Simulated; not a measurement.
# LiTlBr2 (invented, alpha-NaFeO2 type): hot electrons and the phonons, part 3 of 3

Wanted: frequencies and pressure of LiTlBr2 (invented, alpha-NaFeO2 type) with hot electrons and cold ions. The cell was relaxed beforehand at this level; its volume lies 1.9 % under that of the starting entry.

DFT PBE, scalar-relativistic, plane waves, PAW.

So far. Step 7 (Self-consistent run, smearing width 0.7 eV, width 0.7 …): Against step 5 (now smearing width 0.7 eV and width 0.7 eV), the free energy moves by -68.4 meV an atom, the gap on the ground-state mesh goes from 2.31 to 2.41 eV, the pressure goes from 0.00 to 0.39 GPa and the direct gap on the ground-state mesh goes from 3.05 eV to 3.10 eV. Forces of up to 0.17 eV/Å remain, so this geometry is not at rest at this level. The relaxed cell has a = 4.223, c = 22.493 Å (conventional setting).

## (10) Dispersion with thermal carriers, carrier screening no (continued)

Lowest modes at the softest wavevector of the mesh; phase exp(i q.(R + tau)). Modes at q = (0.000, 0.000, 0.500), with each element's share of the kinetic energy:

| mode | frequency (cm⁻¹) | Li % | Tl % | Br % |
| --- | --- | --- | --- | --- |
| 1 | 22.2 | 0 | 37 | 63 |
| 2 | 22.9 | 0 | 63 | 37 |
| 3 | 30.7 | 0 | 97 | 3 |
| 4 | 49.7 | 0 | 37 | 63 |
| 5 | 63.7 | 0 | 61 | 39 |
| 6 | 72.8 | 0 | 0 | 100 |

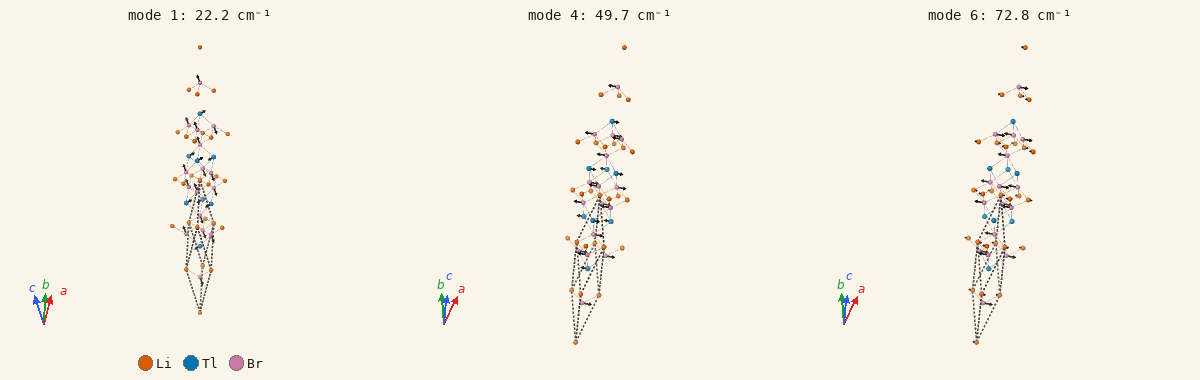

Displacement patterns of modes 1, 4 and 6 at q = (0.000, 0.000, 0.500); arrows are exaggerated. Bonds to atoms that aren't drawn are left out. 2×2×2 cells are drawn. The axes are those of the cell as run, not the conventional ones. Some periodic images of atoms are drawn too.

The modes has structure finer than the step of the table below, so its rows give means over 20 cm⁻¹, whole bins alone (the curve runs from -10 to 297 cm⁻¹). Peaks (cm⁻¹: height): Br 26.7: 0.0406, 63.4: 0.130, 80.8: 0.120; Li 100.1: 0.0643, 125.2: 0.0246, 138.7: 0.0238, 198.5: 0.0335; Tl 28.6: 0.169.

Phonopy on the run's constants, 15x15x15 mesh, Gaussian sigma 2.2 cm⁻¹. Table of modes by wavenumber; means over each step; values in 1/cm⁻¹/cell:

| wavenumber (cm⁻¹) | Br | Li | Tl |
| --- | --- | --- | --- |
| 0 | 2.3e-4 | 8.5e-6 | 3.2e-4 |
| 20 | 0.0172 | 5.3e-4 | 0.0628 |
| 40 | 0.0307 | 7.4e-4 | 0.0587 |
| 60 | 0.115 | 0.00250 | 0.0215 |
| 80 | 0.100 | 0.0103 | 0.00432 |
| 100 | 0.0266 | 0.0359 | 4.8e-4 |
| 120 | 0.00320 | 0.0166 | 1.3e-4 |
| 140 | 0.00149 | 0.0156 | 2.7e-4 |
| 160 | 0.00111 | 0.0126 | 3.2e-4 |
| 180 | 0.00185 | 0.0194 | 5.1e-4 |
| 200 | 0.00183 | 0.0266 | 4.8e-4 |
| 220 | 3.7e-4 | 0.00533 | 8.1e-5 |
| 240 | 7.8e-5 | 0.00200 | 1.7e-5 |
| 260 | 5.3e-5 | 0.00144 | 2.8e-6 |
| 280 | 1.4e-5 | 4.0e-4 | 0 |

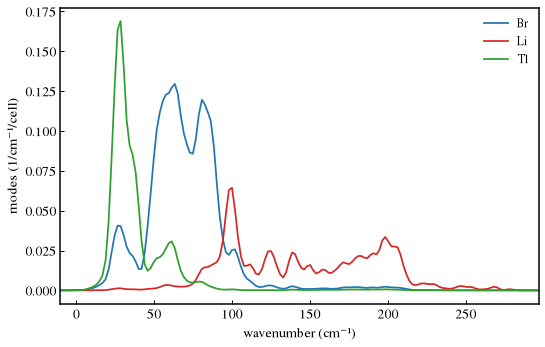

Modes against wavenumber.

Harmonic mean-square displacement, third of the trace. U eq, by row:

| T (K) | Li1 U_eq (Å²) | Tl2 U_eq (Å²) | Br3 U_eq (Å²) | Br4 U_eq (Å²) |
| --- | --- | --- | --- | --- |
| 0 | 0.01907 | 0.00254 | 0.00352 | 0.00352 |
| 100 | 0.03089 | 0.01248 | 0.01071 | 0.01071 |
| 300 | 0.07834 | 0.0369 | 0.03082 | 0.03082 |
| 600 | 0.1538 | 0.0737 | 0.06139 | 0.06139 |

U (Cartesian) at 300 K (Å²), principal values of the symmetric part by kind of site:

| atom | atoms with these values | low | middle | high | mean |
| --- | --- | --- | --- | --- | --- |
| Li1 | 1 | 0.0660 | 0.0845 | 0.0845 | 0.0783 |
| Tl2 | 1 | 0.0344 | 0.0344 | 0.0420 | 0.0369 |
| Br3 | 2 | 0.0305 | 0.0305 | 0.0315 | 0.0308 |

In full for Tl2:

```
0.0344 0.0000 0.0000
0.0000 0.0344 0.0000
0.0000 0.0000 0.0420
```

## (11) Dispersion with thermal carriers, carrier screening yes

Input file input.yaml:

```yaml
crystal:
  lattice:
    - [2.1117154859, 1.2191995042, 7.4977603664]
    - [-2.1117154859, 1.2191995042, 7.4977603664]
    - [0.0, -2.4383990085, 7.4977603664]
  atoms:
    - { symbol: Li, position: [1.0, 0.0, 0.0] }
    - { symbol: Tl, position: [0.5, 0.5, 0.5] }
    - { symbol: Br, position: [0.2672834057, 0.2672834057, 0.2672834057] }
    - { symbol: Br, position: [0.7327165943, 0.7327165943, 0.7327165943] }
kpoints:
  mp_grid: { grid: [10, 10, 10] }
hamiltonian:
  xc: pbe
scf:
  occupations: { method: fermi_dirac, width: 0.2 }
  n_extra_bands: 10
output:
  eigenvalues: true
phonons:
  method: dfpt
  qmesh: [2, 2, 2]
  temperatures: { t_max: 1000, t_step: 50 }
  qpath:
    path:
      - [[0.0, 0.0, 0.0], [0.5, 0.5, 0.5], [0.81570565, 0.18429435, 0.5]]
      - [[0.5, -0.18429435, 0.18429435], [0.5, 0.0, 0.0], [0.0, 0.0, 0.0], [0.34214717, -0.34214717, 0.0]]
      - [[0.65785283, 0.0, 0.34214717], [0.5, 0.0, 0.5], [0.0, 0.0, 0.0]]
    npoints: 10
  carrier_screening: true
```

The run is started by

```
$ dft run input.yaml --threads 4 --pin off --max-ram 8192MiB --backend cpu --events-out ev --progress --plain --runs-dir out
```

Numbers of over 12 decimals in the logs are rounded to 6 here.

The program printed:

```text
[...]
Crystal: 4 atoms, lattice volume = 115.823 Å³
Basis set: ecut = 420 eV, 2239 PW (Γ), exchange–correlation on 108×108×108 points (8 copies of the dense FFT grid, shifted against one another)
Bands: 25, of which v1, the nominal top of the filled ones, is band 15 counted from 1 (14 counted from 0)
Symmetry: 12 space group operations
k-points: 116 of 1000
[...]
97.71      2            13.9684
        106.55      1             1.2176
        112.43      1             0.0000
        278.69      1             9.0259
  the carriers of the deck's filling screen more than half of the dipole–dipole term, in a medium of the cell's mean ε∞, within 3.64e-2 Å⁻¹ of Γ, 2.87e-2 of the lattice's Debye wave vector; it is laid as they screen it
--- Phonons (arbitrary-q DFPT): 4 irreducible q on the 2×2×2 mesh ---
[...]
interpolated dispersion: 74 rows × 12 modes
[...]
[key lines of the parts left out:]
SCF converged after 9 iterations
Free energy (F): -17219.870564 eV
Fermi energy:    4.584280 eV
```

The job ended after 15 min (4 threads of Arm Neoverse V2, shared host; peak memory 3.1 GiB).

Numbers from this step:

- zero point energy: 0.05989 eV/cell
- highest frequency: 277.5 cm⁻¹
- mean frequency: 79.5 cm⁻¹
- Debye temperature moment2: 173 K, from the second moment of the spectrum
- log mean frequency: 66 cm⁻¹

ε∞:

```
4.09 0.00 0.00
0.00 4.09 0.00
0.00 0.00 4.64
```

For the highest frequency, step 10 gave 279 cm⁻¹; this run, with with carrier screening, gives 278 cm⁻¹.

## (12) What came out

- Fermi-Dirac width x as an electron temperature (eV), first and last: 0.05 and 0.7
- electron temperature (K), first and last: 580 and 8123
- pressure change (GPa), first and last: 0 and 0.383
- gap between the band sets (eV), first and last: 2.303 and 2.413
- Fermi level - valence top (eV), first and last: 1.130 and 1.45
- largest force component (eV/Å), first and last: 8.00e-4 and 0.1732
- highest Γ mode (cm⁻¹), first and last: 215.1 and 192.9
- lowest optical Γ mode (cm⁻¹), first and last: 45 and 45.1

**Reading.** With a Fermi–Dirac width of 0.7 eV the highest zone-centre frequency falls by 10.3 %. The highest zone-centre frequency goes from 215 to 193 cm⁻¹ at the last point. At the last point the carriers raise the mean pressure on the clamped cell by 0.4 GPa. Frequencies are ranked by size, not followed by pattern, so where modes cross a single mode can soften far more than these figures show. In the members of the series only the zone centre was solved for the phonons. The ions stay cold while the electrons are hot. Spin–orbit coupling is left out, which can shift and split bands of the heavier elements. The structure was built on a prototype and is not known to exist; its stability against other structures was not tested.

[Launcher and loader lines and one remark on files are left out of these logs.]

[Logs are printed without paths, hosts, clocks, repeated set-up lines and the standing remarks that a program may print on its own settings, such as how far it seeks lower states.]

[Hosts, paths, dates, database ids (printed as entryN), source tags and the programs' standing remarks are cut or masked in the printed files.]
